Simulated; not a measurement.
```xyz
14

C    -0.4822    0.2007    1.4521
C    -0.0577   -0.8738    0.4671
C     1.4231   -0.7836    0.1455
O    -0.8397   -0.8399   -0.6994
Zn   -0.8926    0.5692   -1.7693
O    -0.9472    1.8533   -2.9828
H    -0.2721    1.1966    1.0400
H    -1.5528    0.1305    1.6536
H     0.0560    0.1164    2.4000
H    -0.2492   -1.8541    0.9276
H     1.6588    0.1967   -0.2887
H     2.0387   -0.9053    1.0407
H     1.7031   -1.5535   -0.5758
H    -1.5862    2.5470   -2.8106
```

Geometry: PBE0-D4/def2-TZVP.

The calculation used RKS PBE0-D4/def2-TZVPP.

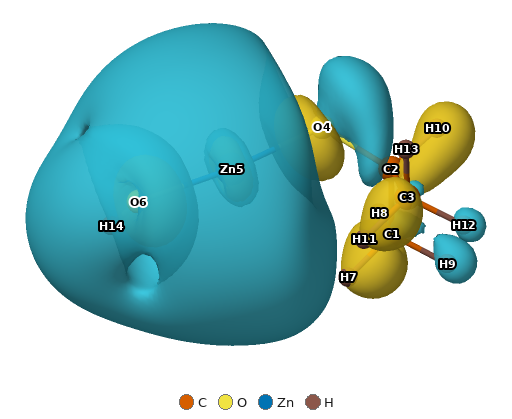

C3H8O2Zn (SMILES CC(C)[O][Zn][OH]). One frontier orbital at ±0.05 Å⁻³ᐟ² (yellow and cyan are the two phases), seen from one side.

> Which orbital is it: HOMO or LUMO?

The LUMO, at −0.82 eV. It lies mainly on Zn5 (about 55 %), O6 (about 15 %), O4 (about 10 %) and H14 (about 10 %).

Run time: the PBE0-D4/def2-TZVPP single point behind this (14 atoms in its input) took 6.5 s (wall time) on 4 threads of Arm Neoverse V2. The host was shared, and the program was a development build.
